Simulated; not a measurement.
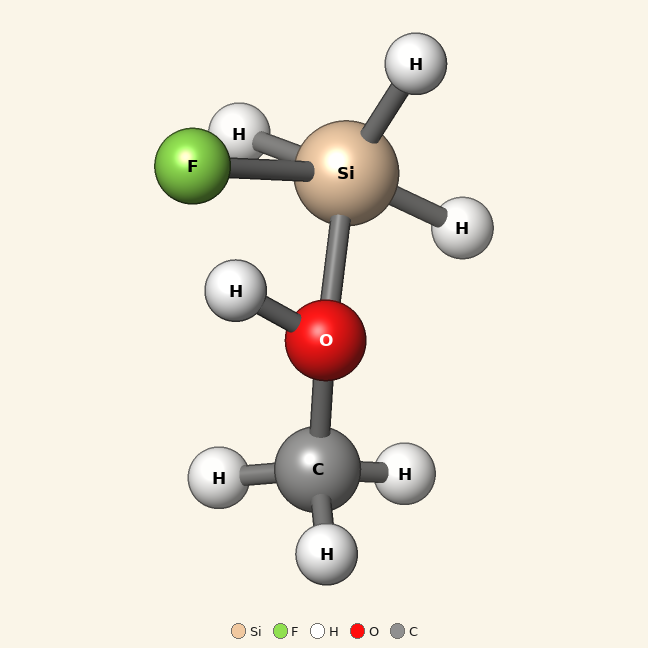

The geometry was computed by a saddle-point search with PBE0-D4/def2-TZVP. Level of theory: RHF-CCSD(T), frozen core/def2-TZVPP.

Computed properties:

The species is CH7FOSi.
- T1 diagnostic: 0.011

Run time: the CCSD(T)/def2-TZVPP run behind this (11 atoms in its input) took 52 s (wall time) on 4 threads (processor not recorded). The program was a development build.
